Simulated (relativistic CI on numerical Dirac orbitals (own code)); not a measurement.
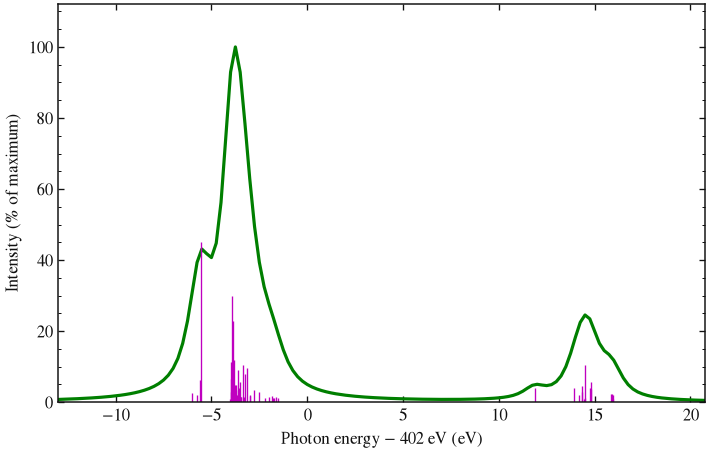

M₂,₃ X-ray absorption of Mo²⁺, [Kr] 4d⁴, in a field of Td symmetry with 10Dq = −2,100 cm⁻¹. Sticks are the strongest transitions, on a scale of their own. Multiplet model: relativistic Dirac–Coulomb–Breit theory, one configuration a step, Slater integrals scaled by 0.8, 80 K, Voigt broadening (Lorentzian 1.2 eV, Gaussian 0.4 eV full widths), computed with a radial Dirac CI code.

What does the spectrum show?

Answer. The main maxima lie at 396.6 eV (43), 398.2 eV (100) and 416.5 eV (25), heights in % of the largest; the centroid is at 401.7 eV. The lower edge holds 0.81 of the intensity (branching ratio, edges parted at 409 eV), and the core spin-orbit splitting of the orbitals is 17.9 eV. The ground state has S = 1.99.

Note: free-ion energies, so absolute edge positions are off by a few eV from solids.
